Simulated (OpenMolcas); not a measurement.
**Excited-state calculation of GeH₃Br (part 1 of 3)**

- system: GeH₃Br, SMILES [GeH3][Br]
- method: MC-PDFT (tLSDA)/ANO-S-VDZP (OpenMolcas 26.06)

A bond length was changed on purpose from its optimised value.

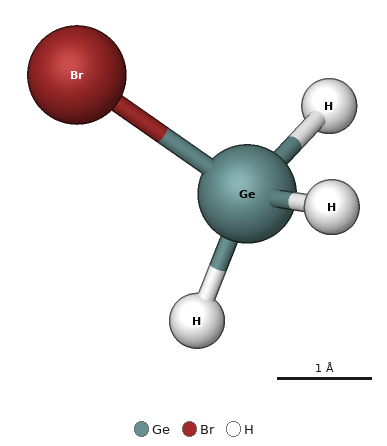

Figure 1. The structure as given in the input (ball-and-stick view, seen at a tilt). Sticks mark near contacts. Bond lengths as drawn: Br–Ge 2.31 Å and Ge–H 1.53 to 1.91 Å.

Input:
```
&GATEWAY
  Coord
  5
  angstrom
  Ge      -0.189574       0.096478      -0.307461
  Br      -1.877064      -0.069702       1.259959
  H       -0.200404       1.534978      -0.833411
  H       -0.500844      -0.913142      -1.416401
  H        1.453450      -0.317450       0.584070
  Basis=ANO-S-VDZP
  Group=NoSym

&SEWARD

&RASSCF
  FileOrb=$CurrDir/step2.RasOrb
  Spin=1
  Nactel=2 0 0
  Inactive=34
  Ras2=2
  CIRoot=3 3 1
  OrbListing=Nothing
  OrbAppear=Compact

&MCPDFT
  KSDFT=T:LSDA
  Lambda=0.25
```

Run on 1 thread of Arm Neoverse V2, 24 GiB of memory available, shared host.

Run as:
```bash
export MOLCAS_MEM=1860
pymolcas step4.input > step4.log
```

What the program printed:
```
--- Start Module: gateway ---

                                              &GATEWAY

                       available to each process: 1.9 GB of memory, 1 thread

++    Symmetry information:
      ---------------------

                    Character Table for C1

                             E
                    a        1  x, y, xy, Rz, z, xz, Ry, yz, Rx, I
--

++    Basis set information:
      ----------------------

      Basis set label: GE.ANO-S...5S4P2D.

      Electronic valence basis set:
      ------------------
      Associated Effective Charge  32.000000 au
      Associated Actual Charge     32.000000 au
      Nuclear Model: Point charge

      Shell  nPrim  nBasis  Cartesian Spherical Contaminant
         s      17       5        X
         p      15       4        X
         d       9       2                 X

      Basis set label: BR.ANO-S...5S4P2D.

      Electronic valence basis set:
      ------------------
      Associated Effective Charge  35.000000 au
      Associated Actual Charge     35.000000 au
      Nuclear Model: Point charge

      Shell  nPrim  nBasis  Cartesian Spherical Contaminant
         s      17       5        X
         p      15       4        X
         d       9       2                 X

      Basis set label: H.ANO-S...2S1P.

      Electronic valence basis set:
      ------------------
      Associated Effective Charge   1.000000 au
      Associated Actual Charge      1.000000 au
      Nuclear Model: Point charge

      Shell  nPrim  nBasis  Cartesian Spherical Contaminant
         s       7       2        X
         p       3       1        X
--

++    Molecular structure info:
      -------------------------

                    ************************************************
                    **** Cartesian Coordinates / bohr, angstrom ****
                    ************************************************

     Center  Label                x              y              z                     x              y              z
        1      GE1             -0.358243       0.182317      -0.581017             -0.189574       0.096478      -0.307461
        2      BR2             -3.547137      -0.131718       2.380977             -1.877064      -0.069702       1.259959
        3      H3              -0.378709       2.900688      -1.574919             -0.200404       1.534978      -0.833411
        4      H4              -0.946458      -1.725588      -2.676610             -0.500844      -0.913142      -1.416401
        5      H5               2.746622      -0.599894       1.103732              1.453450      -0.317450       0.584070

                    ***************************************
                    *    InterNuclear Distances / bohr    *
                    ***************************************

               1 GE1           2 BR2           3 H3            4 H4            5 H5
    1 GE1      0.000000
    2 BR2      4.363608        0.000000
    3 H3       2.894443        5.906228        0.000000
    4 H4       2.894410        5.906195        4.789415        0.000000
    5 H5       3.618069        6.439095        5.403419        5.403427        0.000000

                    *******************************************
                    *    InterNuclear Distances / angstrom    *
                    *******************************************

               1 GE1           2 BR2           3 H3            4 H4            5 H5
    1 GE1      0.000000
    2 BR2      2.309122        0.000000
    3 H3       1.531673        3.125442        0.000000
    4 H4       1.531656        3.125424        2.534449        0.000000
    5 H5       1.914600        3.407423        2.859366        2.859370        0.000000

                    **************************************
                    *    Valence Bond Angles / degree    *
                    **************************************
                          Atom centers                 Phi
                      3 H3       1 GE1      4 H4       111.66
--

            Nuclear Potential Energy            305.49070338 au

--- Stop Module: gateway /rc=_RC_ALL_IS_WELL_ ---

--- Start Module: seward ---

                                              &SEWARD

                       available to each process: 1.9 GB of memory, 1 thread

               SEWARD will generate:
                  Multipole Moment integrals up to order  2
                  Kinetic Energy integrals
                  Nuclear Attraction integrals (point charge)
                  One-Electron Hamiltonian integrals
                  Velocity integrals
                  Orbital angular momentum around ( -1.9567   0.0235   0.9097 )
                  Velocity quadrupole around ( -1.9567   0.0235   0.9097 )
                  Two-Electron Repulsion integrals

                   Integrals are discarded if absolute value <: 1.00E-14
                   Integral cutoff threshold is set to       <: 1.00E-16

            Nuclear Potential Energy            305.49070338 au

      Basis set specifications :
      Symmetry species         a
      Basis functions           69

--- Stop Module: seward /rc=_RC_ALL_IS_WELL_ ---
--- Module seward spent 3 seconds ---

--- Start Module: rasscf ---

                                              &RASSCF

                       available to each process: 1.9 GB of memory, 1 thread

      Header of the ONEINT file:
      --------------------------

      OrdInt status: non-squared

      Cartesian coordinates in angstrom:
      -----------------------------------------------------
      No.  Label        X            Y            Z
      -----------------------------------------------------
       1   GE1       -0.18957400   0.09647800  -0.30746100
       2   BR2       -1.87706400  -0.06970200   1.25995900
       3   H3        -0.20040400   1.53497800  -0.83341100
       4   H4        -0.50084400  -0.91314200  -1.41640100
       5   H5         1.45345000  -0.31745000   0.58407000
      -----------------------------------------------------
      Nuclear repulsion energy =  305.49070338

++    Wave function specifications:
      -----------------------------

      Number of closed shell electrons          68
      Number of electrons in active shells       2
      Max number of holes in RAS1 space          0
      Max nr of electrons in RAS3 space          0
      Number of inactive orbitals               34
      Number of active orbitals                  2
      Number of secondary orbitals              33
      Spin quantum number                      0.0
      State symmetry                             1
--

++    Orbital specifications:
      -----------------------

      Symmetry species                           1
                                                 a
      Frozen orbitals                            0
      Inactive orbitals                         34
      Active orbitals                            2
      RAS1 orbitals                              0
      RAS2 orbitals                              2
      RAS3 orbitals                              0
      Secondary orbitals                        33
      Deleted orbitals                           0
      Number of basis functions                 69
--

++    CI expansion specifications:
      ----------------------------

      Number of CSFs                             3
      Number of spin combinations                3
      Number of determinants                     4
      Number of root(s) required                 3
      Root chosen for geometry opt.              3
      CI roots used                              1     2     3
      weights                                0.333 0.333 0.333
      highest root included in the CI            3
      max. size of the explicit Hamiltonian      3
--

++    Optimization specifications:
      ----------------------------

      RASSCF algorithm: Conventional
      Maximum number of macro iterations       200
      Maximum number of SX iterations          100
      Threshold for RASSCF energy            1.000E-08
      Threshold for max MO rotation          1.000E-01
      Threshold for max BLB element          1.000E-04
      Level shift parameter                  5.000E-01
      Make Quasi-Newton update
--

      The MO-coefficients are taken from the file:
      step2.RasOrb
      Title: RASSCF average (pseudo-natural) orbitals

      Total molecular charge    0.00

      ************************************************************************************************************************
      *                                            Wave function control section                                             *
      ************************************************************************************************************************

                                         RASSCF iterations: Energy and convergence statistics
                                         ----------------------------------------------------

          iter iter root      energy       change     param      element    value   shift minimum  type update hh:mm:ss
 Nr of preliminary CI iterations:   1
      Total energies have been shifted. Add                -4000.00 au
        1   1    7    0  -649.29608138    0.00E+00   1.72E-02   30  48 1  2.95E-02*  0.24   0.00    SX    NO    0:00:00
        2   1    7    0  -649.30386955   -7.79E-03*  1.23E-02   33  37 1 -1.13E-02*  0.25   0.00    SX    NO    0:00:00
        3   1    7    0  -649.30573585   -1.87E-03* -9.44E-03   33  37 1 -6.83E-03*  0.25   0.00    SX    NO    0:00:00
        4   1    7    0  -649.30664619   -9.10E-04* -9.66E-03   35  37 1 -5.28E-03*  0.25   0.00    SX    NO    0:00:00
        5   1    7    0  -649.30726298   -6.17E-04* -5.71E-02   35  37 1 -5.11E-03*  0.25   2.50    QN   YES    0:00:00
        6   1    7    0  -649.30934523   -2.08E-03* -3.01E-02   35  37 1 -4.00E-03*  0.25   1.61    LS   YES    0:00:00
        7   1    7    0  -649.30967335   -3.28E-04*  1.76E-02   33  37 1  6.59E-03*  0.25   1.16    QN   YES    0:00:00
        8   1    7    0  -649.31000614   -3.33E-04*  2.41E-02   33  37 1  5.32E-03*  0.25   2.50    LS   YES    0:00:00
        9   1    6    0  -649.31029231   -2.86E-04*  2.26E-02   33  37 1  3.59E-03*  0.25   2.02    LS   YES    0:00:00
       10   1    6    0  -649.31038715   -9.48E-05* -4.28E-03   31  40 1 -2.12E-03*  0.25   1.08    QN   YES    0:00:00
       11   1    6    0  -649.31048410   -9.69E-05*  6.84E-03   32  36 1 -1.47E-03*  0.25   1.71    QN   YES    0:00:00
       12   1    6    0  -649.31055960   -7.55E-05*  1.16E-02   34  36 1  1.43E-03*  0.25   1.75    QN   YES    0:00:00
       13   1    6    0  -649.31062760   -6.80E-05*  2.11E-02   33  37 1 -1.78E-03*  0.25   2.15    QN   YES    0:00:00
       14   1    6    0  -649.31072014   -9.25E-05* -2.95E-02   30  36 1 -1.94E-03*  0.25   1.99    QN   YES    0:00:00
       15   1    6    0  -649.31082759   -1.07E-04* -3.51E-02   30  36 1 -2.05E-03*  0.25   1.92    QN   YES    0:00:00
       16   1    6    0  -649.31094374   -1.16E-04*  3.39E-02   35  37 1  1.60E-03*  0.25   1.85    QN   YES    0:00:00
       17   1    6    0  -649.31105580   -1.12E-04*  2.98E-02   35  37 1  1.90E-03*  0.25   1.89    QN   YES    0:00:00
       18   1    6    0  -649.31115724   -1.01E-04* -2.81E-02   35  37 1  1.84E-03*  0.25   1.93    QN   YES    0:00:00
       19   1    6    0  -649.31124478   -8.75E-05* -2.97E-02   30  36 1  1.74E-03*  0.25   1.99    QN   YES    0:00:00
       20   1    6    0  -649.31131969   -7.49E-05* -2.36E-02   30  36 1  1.62E-03*  0.25   1.85    LS   YES    0:00:00
       21   1    6    0  -649.31133911   -1.94E-05*  3.28E-03   30  36 1  1.48E-03*  0.25   1.06    QN   YES    0:00:00
       22   1    6    0  -649.31136866   -2.95E-05*  4.83E-03   30  36 1  8.91E-04*  0.25   2.50    LS   YES    0:00:00
       23   1    6    0  -649.31138544   -1.68E-05* -2.34E-03   33  48 1  5.96E-04*  0.25   1.03    QN   YES    0:00:00
       24   1    6    0  -649.31138985   -4.41E-06*  1.63E-03   33  48 1  2.77E-04*  0.25   1.62    QN   YES    0:00:00
       25   1    5    0  -649.31139248   -2.63E-06*  1.41E-03   31  36 1  2.08E-04*  0.25   1.26    QN   YES    0:00:00
       26   1    5    0  -649.31139306   -5.77E-07* -1.02E-03   31  36 1  1.32E-04*  0.25   1.74    QN   YES    0:00:00
       27   1    5    0  -649.31139342   -3.64E-07*  4.12E-04   33  36 1 -7.67E-05   0.25   1.49    QN   YES    0:00:00
       28   1    5    0  -649.31139357   -1.52E-07*  3.25E-04   35  40 1  4.51E-05   0.25   1.58    QN   YES    0:00:00
       29   1    4    0  -649.31139365   -7.27E-08* -1.78E-04   30  36 1  4.00E-05   0.25   1.49    QN   YES    0:00:00
       30   1    4    0  -649.31139367   -2.92E-08* -7.84E-05   33  37 1 -2.54E-05   0.25   1.50    QN   YES    0:00:00
       31   1    4    0  -649.31139369   -1.07E-08* -4.10E-05   33  37 1 -1.12E-05   0.25   1.40    QN   YES    0:00:00
       32   1    4    0  -649.31139369   -3.14E-09   3.77E-05   31  36 1  5.74E-06   0.25   1.51    QN   YES    0:00:00
      Convergence after 32 iterations
       33   1    4    0  -649.31139369   -1.29E-09   3.77E-05   33  48 1 -4.47E-06   0.25   1.51    QN   YES    0:00:00

      ************************************************************************************************************************
                                                      Wave function printout:
                       occupation of active orbitals, and spin coupling of open shells (u,d: Spin up or down)
      ************************************************************************************************************************

      Note: transformation to natural orbitals
      has been made, which may change the order of the CSFs.

      printout of CI-coefficients larger than  0.05 for root  1
      energy=   -4649.584046
      conf/sym  11     Coeff  Weight
             1  20   0.58747 0.34513
             2  ud  -0.71121 0.50583
             3  02   0.38607 0.14905

      printout of CI-coefficients larger than  0.05 for root  2
      energy=   -4649.328073
      conf/sym  11     Coeff  Weight
             1  20  -0.68321 0.46678
             2  ud  -0.18022 0.03248
             3  02   0.70763 0.50074

      printout of CI-coefficients larger than  0.05 for root  3
      energy=   -4649.022062
      conf/sym  11     Coeff  Weight
             1  20   0.43370 0.18809
             2  ud   0.67948 0.46169
             3  02   0.59179 0.35021

      Natural orbitals and occupation numbers for root  1
      sym 1:   1.998636   0.001364

      Natural orbitals and occupation numbers for root  2
      sym 1:   0.965475   1.034525

      Natural orbitals and occupation numbers for root  3
      sym 1:   0.001333   1.998667

      ************************************************************************************************************************
      *                                                    Final results                                                     *
      ************************************************************************************************************************

++    Final optimization conditions:
      ------------------------------

      Average CI energy                           -4649.31139369
      RASSCF energy for state  3                  -4649.02206176
      Super-CI energy                                -0.00000000
      RASSCF energy change                           -0.00000000
      Max change in MO coefficients              -3.887E-05
      Max non-diagonal density matrix element     3.773E-05
      Maximum BLB matrix element                 -4.473E-06
      (orbital pair  33,  48 in symmetry   1)
      Norm of electronic gradient            1.315E-01
--

      Final state energy(ies):
      ------------------------

::    RASSCF root number  1 Total energy:  -4649.58404617
::    RASSCF root number  2 Total energy:  -4649.32807314
::    RASSCF root number  3 Total energy:  -4649.02206176
      Von Neumann Entropy (Root   1) =  0.00816

      Mulliken population analysis for root number:  1
      -----------------------------------------------

++    Molecular charges:
      ------------------

      Mulliken charges per centre
      ---------------------------

                GE1     BR2     H3      H4      H5
      Total   31.3192 35.3480  1.0737  1.0737  1.1853

      N-E      0.6808 -0.3480 -0.0737 -0.0737 -0.1853

      Total electronic charge=   70.000000

      Total            charge=   -0.000000
--

      Expectation values of various properties for root number:  1
      -----------------------------------------------------------

++    Molecular properties:
      ---------------------

      Charge (e):
                      =   -0.0000
      Dipole Moment (debye):
      Origin of the operator (angstrom)=   -1.0355    0.0124    0.4814
                   X=  1.0987E+00               Y=  4.2234E-01               Z= -2.3398E+00           Total=  2.6192E+00
      Quadrupole Moment (debye*angstrom):
      Origin of the operator (angstrom)=   -1.0355    0.0124    0.4814
                  XX= -4.1158E+01              XY=  5.5533E-01              XZ= -1.0381E+00              YY= -3.8691E+01
                  YZ= -9.9915E-02              ZZ= -3.7692E+01
      In traceless form (debye*angstrom)
                  XX= -2.9663E+00              XY=  8.3300E-01              XZ= -1.5571E+00              YY=  7.3367E-01
                  YZ= -1.4987E-01              ZZ=  2.2326E+00
--

      LoProp population analysis for root number:  1
      -----------------------------------------------

++    LoProp analysis:
      ----------------

++    Static properties:
      ------------------

      LoProp Charges per center

                   GE1      BR2      H3       H4       H5
      Nuclear     32.0000  35.0000   1.0000   1.0000   1.0000
      Electronic -31.3862 -35.3318  -1.0825  -1.0825  -1.1170

      Total        0.6138  -0.3318  -0.0825  -0.0825  -0.1170
--

      Natural Bond Order analysis for root number:  1
```

Cost: the OpenMolcas run behind this (5 atoms in its input) took 9.9 s of wall time on one thread of Arm Neoverse V2. The machine was shared, so the time is rough.
